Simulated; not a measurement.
# CHNO: composite energy at a relaxed geometry

Wanted for CHNO: a composite energy at a relaxed geometry.

Computed with an electronic-structure code, driven from Python. The levels of theory stand in the script.

### 1 The system

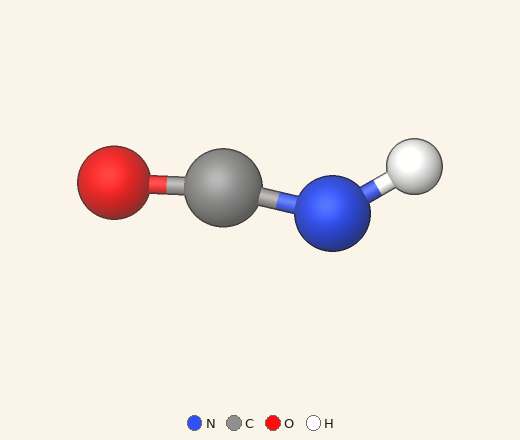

The structure that the script starts from, seen from a chosen angle (nitrogen blue, carbon grey, oxygen red, hydrogen white).

The script holds or builds the structure itself.

### 2 The code

Input file chno.py:

```python
"""Relax CHNO cheaply, then refine its energy."""

import dft as az
from ase import Atoms
import numpy as np


def main() -> None:
    atoms = Atoms(["N", "C", "O", "H"], positions=[
        [0.5064, -0.34994, -0.35087],
        [-0.46224, 0.18592, 0.08782],
        [-1.49779, 0.62913, 0.33871],
        [1.45363, -0.46511, -0.07566],
    ])
    chno = az.Crystal.molecule_from_ase(atoms)

    base = (
        chno.calculation()
        .basis(gaussian="def2-SVP")
        .functional("PBE0", dispersion="d3bj")
    )
    symbols = [site.symbol for site in chno.cartesian_sites]
    start = np.array([site.position_ang for site in chno.cartesian_sites], dtype=float)
    rep = base.relax(force_tolerance=0.01, max_steps=100).run().report
    end = np.array(rep["positions_ang"])
    print("final positions (A) and the move of each atom")
    for symbol, xyz, old in zip(symbols, end, start):
        print(f"{symbol:2s} {xyz[0]:10.5f} {xyz[1]:10.5f} {xyz[2]:10.5f}   {np.linalg.norm(xyz - old):7.4f}")

    minimum = az.Crystal.molecule()
    for symbol, place in zip(symbols, end):
        minimum = minimum.atom(symbol, place.tolist())
    at_minimum = minimum.calculation()
    # MP2 extrapolated to the basis limit, plus the small-basis difference CCSD(T) - MP2
    level = lambda method, basis: at_minimum.basis(gaussian=basis).correlation(method).run().report
    small, large, cluster = level("mp2", "cc-pVDZ"), level("mp2", "cc-pVTZ"), level("ccsd_t", "cc-pVDZ")
    corr = lambda each: (each["free_energy_ev"] - each["reference_energy_ev"]) / 27.211386246
    mp2_limit = (27 * corr(large) - 8 * corr(small)) / 19
    pieces = {"HF / cc-pVTZ": large["reference_energy_ev"] / 27.211386246, "MP2 correlation, DZ-TZ limit": mp2_limit, "CCSD(T) - MP2 / cc-pVDZ": corr(cluster) - corr(small)}
    for name, value in pieces.items():
        print(f"{name:32s} {value:14.6f} Ha")
    print(f"{'sum':32s} {sum(pieces.values()):14.6f} Ha")
    print("T1 diagnostic", round(cluster["correlation"]["coupled_cluster"]["t1_diagnostic"], 4))


if __name__ == "__main__":
    main()
```

### 3 The input behind the calls

The package turns the script's settings into the engine's input (first run):

```yaml
crystal:
  periodic: [false, false, false]
  atoms:
    - { symbol: "N", position_ang: [0.5064, -0.34994, -0.35087] }
    - { symbol: C, position_ang: [-0.46224, 0.18592, 0.08782] }
    - { symbol: O, position_ang: [-1.49779, 0.62913, 0.33871] }
    - { symbol: H, position_ang: [1.45363, -0.46511, -0.07566] }
basis:
  gaussian:
    orbitals: def2-SVP
hamiltonian:
  xc: pbe0
  dispersion: d3bj
relax:
  f_tol: 0.01
  max_steps: 100
```

### 4 Launch

Started as:

```sh
python chno.py
```

Standard output:

```text
final positions (A) and the move of each atom
N     0.50775   -0.38320   -0.40819    0.0663
C    -0.46841    0.16542    0.05138    0.0423
O    -1.47741    0.64685    0.37836    0.0480
H     1.43807   -0.42907   -0.02155    0.0668
HF / cc-pVTZ                        -167.828808 Ha
MP2 correlation, DZ-TZ limit          -0.624842 Ha
CCSD(T) - MP2 / cc-pVDZ               -0.022703 Ha
sum                                 -168.476352 Ha
T1 diagnostic 0.0188
```

It took 9.7 s on 1 thread of Arm Neoverse V1, shared host; peak memory 0.2 GiB.

### 5 Path of the relaxation of run 0

The steps of the relaxation:

| step | E - E(step 1) (eV) | largest force component (eV/Å) |
| --- | --- | --- |
| 1 | 0.0000 | 1.2141 |
| 2 | -0.0289 | 0.2750 |
| 3 | -0.0342 | 0.2038 |
| 4 | -0.0424 | 0.2675 |
| 5 | -0.0457 | 0.2249 |
| 6 | -0.0462 | 0.0578 |
| 7 | -0.0463 | 0.0052 |

Step 1 is the start.

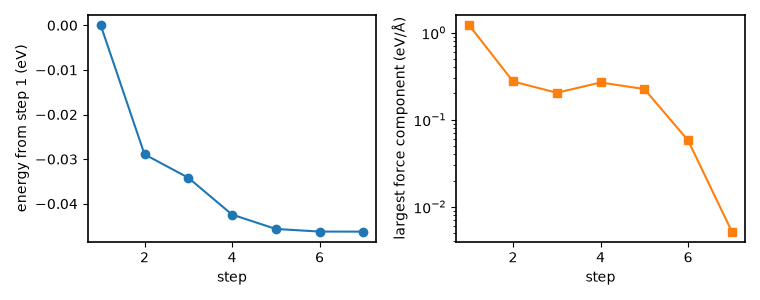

Energy and largest force along the relaxation.

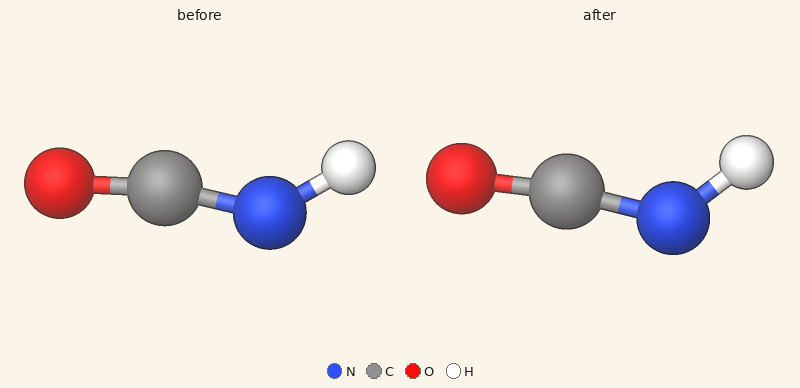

The structure before (left) and after (right) the relaxation, drawn at the same scale.

Before: Bond lengths: N1–C2 1.191 Å, C2–O3 1.154 Å, N1–H4 0.993 Å. Angles: N1–C2–O3 169.4°, C2–N1–H4 136.6°.

After: Bond lengths: N1–C2 1.210 Å, C2–O3 1.165 Å, N1–H4 1.009 Å. Angles: N1–C2–O3 173.0°, C2–N1–H4 128.2°.

Run 0 is this relaxation; the runs after it count from 1.

### 6 The runs side by side

The 3 runs, in the order started:

```tsv
run	basis	method	energy (eV)	iterations in all	CPU time (s)
1	cc-pVDZ	mp2	-4578.1514	13	0.2
2	cc-pVTZ	mp2	-4582.5753	13	1
3	cc-pVDZ	ccsd_t	-4578.7692	20	0.54
```

### 7 Summary of results

```
        quantity           value
   T1 diagnostic          0.0188
composite energy  -168.476352 Ha
   runs compared               3
```

**Reading.** All 3 runs converged, in 13 to 20 cycles. A T1 diagnostic under about 0.02 supports a single-reference treatment, as here. Run 0: After 6 moves the largest shift is 0.067 Å. Notes:
- The sum leaves out core correlation, relativity, the Hartree-Fock basis error and zero-point energy; a DZ-TZ extrapolation is rough.
- Inner cores stay frozen, so this is valence correlation.
- An extrapolation from small basis sets is rough.
